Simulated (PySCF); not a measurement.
**C₂H₃N···CO (SMILES CC#N.[C-]#[O+]): density, localisation and related maps**

Input file:

```
{"job": {"kind": "inter", "xc": "PBE0", "basis": "def2-TZVP", "disp": "d3bj", "pairs": false}, "charge": 0, "multiplicity": 1, "parts": [{"atoms": "0-5", "charge": 0, "multiplicity": 1}, {"atoms": "6-7", "charge": 0, "multiplicity": 1}]}
C     -0.517107     0.000255     0.164649
C      0.916441    -0.102675     0.370678
N      2.059145    -0.183043     0.526485
H     -0.824647    -0.663116    -0.654359
H     -1.054083    -0.282695     1.079666
H     -0.784640     1.030952    -0.102996
C      1.405572     0.245066    -2.852671
O      2.412227     0.291338    -3.358937
```

Run with:

```sh
OMP_NUM_THREADS=1 python cluster_run.py task.json out
```

Geometry: PBE0-D3(BJ)/def2-SVPD.

These are results of PBE0-D3(BJ)/def2-TZVP, SCF density, gas phase (PySCF), not measurements.

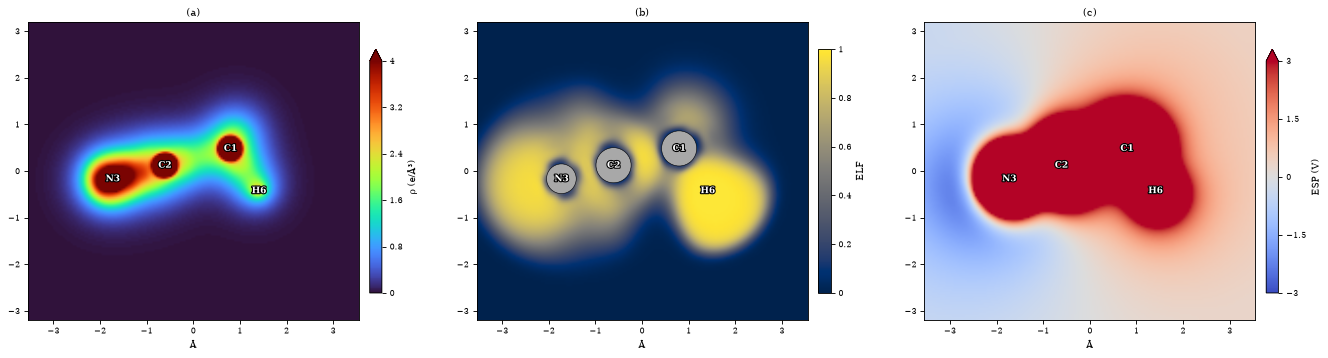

Figure 1. (a) electron density; (b) electron localisation function; (c) electrostatic potential on the plane of atoms C2, C1 and H6. Grey discs cover the atomic cores in the ELF map.

> What does the map show?

- Atoms in the plane: C, N and H.
- C–N (1.16 Å): ρ is about 3.6 e/Å³ halfway; the ELF peaks at about 0.85 between the atoms: a short, multiple covalent bond.
- C–C (1.45 Å): the density is about 1.8 e/Å³ at the midpoint; the ELF peaks at about 0.95 between the atoms; a covalent bond.
- C–H (1.10 Å): ρ is about 2 e/Å³ halfway; the ELF climbs to about 1 towards the hydrogen, as it does in any bond to H (an ordinary covalent bond to hydrogen).
- The ELF also peaks beside N3, away from the bonds: lone-pair regions.
- Outside the dense part of the complex the potential is most negative (−2.2 V) near N3.

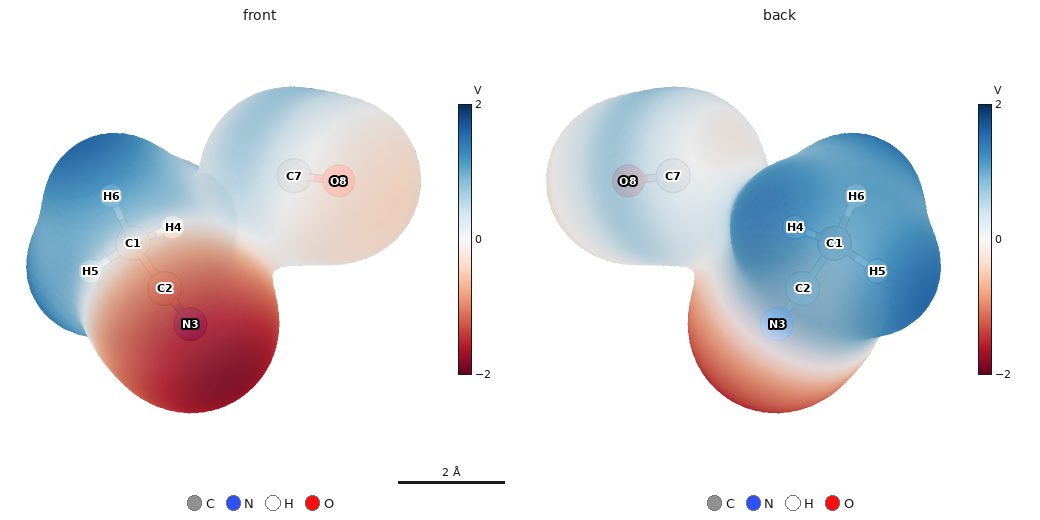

Figure 2. The molecular electrostatic potential painted on the density surface at 0.002 e/bohr³, seen from the front and from behind; red is negative and blue positive.

> Where is the surface potential most negative and most positive?

The most negative region (about −1.9 V) lies over N3, the most positive (about +1.5 V) over H4, H5 and H6. N3 is a likely acceptor of a hydrogen bond.

> What dipole moment does the calculation give?

Its dipole moment is 3.87 D.

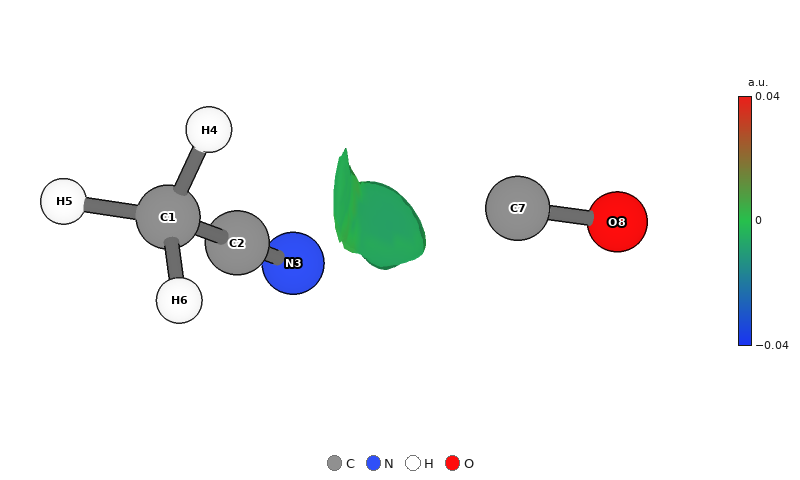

Figure 3. Non-covalent interaction (NCI) plot: the surface where the reduced density gradient is 0.6, for densities under 0.05 a.u., coloured by sign(λ₂)ρ; seen from one side.

> Which non-covalent interactions does the plot reveal?

Between C2 and N3 on one side and C7 on the other: a weak contact (green).

Run time: the PySCF run behind this (8 atoms in its input) took 31 s on one thread of Arm Neoverse N1, with a peak memory of 0.55 GiB. The host was shared with other jobs, which can slow a run.
